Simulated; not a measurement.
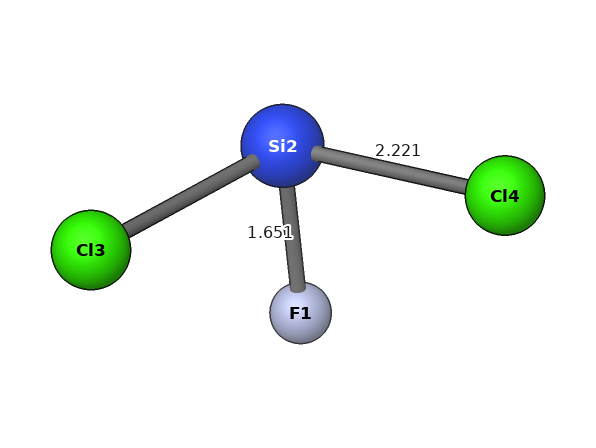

The numbers beside the sticks are distances in Å. Sticks don't show bond order. Charge −1, singlet. Computed geometry: PBE0-D4/def2-TZVPD optimisation. No frequency run is at hand to confirm it as a minimum.

**Assign a bond order to each marked bond.**

F1–Si2 single; Si2–Cl4 single. This is one Lewis structure.

**Write the SMILES.**

F[Si-](Cl)Cl

Time and hardware: the PBE0-D4/def2-TZVPD relaxation behind this (4 atoms in its input) took 27 s of wall time on 2 threads of Arm Neoverse V2. The host was shared, and the program was a development build.
